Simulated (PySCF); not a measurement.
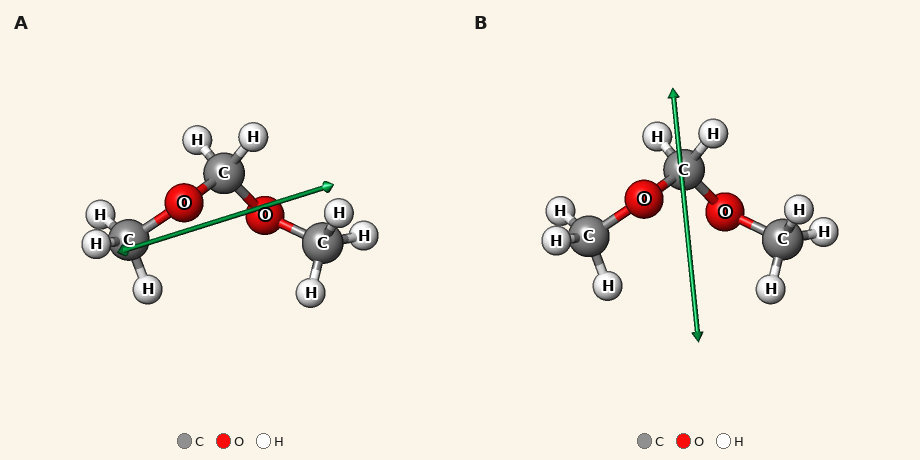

The double arrows show the directions of two transition dipoles from the ground state (lengths mean nothing). Geometry: a frame of a GFN2-xTB molecular-dynamics simulation, not a minimum. Properties computed with TDDFT PBE0/def2-SVPD, vertical, gas phase, core orbitals frozen in the response (PySCF 2.14.0).

One belongs to singlet state 2 and one to singlet state 3. Which is which?

Answer. A: state 3, 7.97 eV (156 nm), oscillator strength 0.029, mainly HOMO−2 → LUMO (weight 0.93).
B: state 2, 7.50 eV (165 nm), oscillator strength 0.020, mainly HOMO−1 → LUMO (weight 0.93).

The TDDFT PBE0/def2-SVPD run behind this (13 atoms in its input) needed 14 s on one thread of Arm Neoverse V1, with a peak memory of 0.73 GiB. The host was shared, so the time is rough.
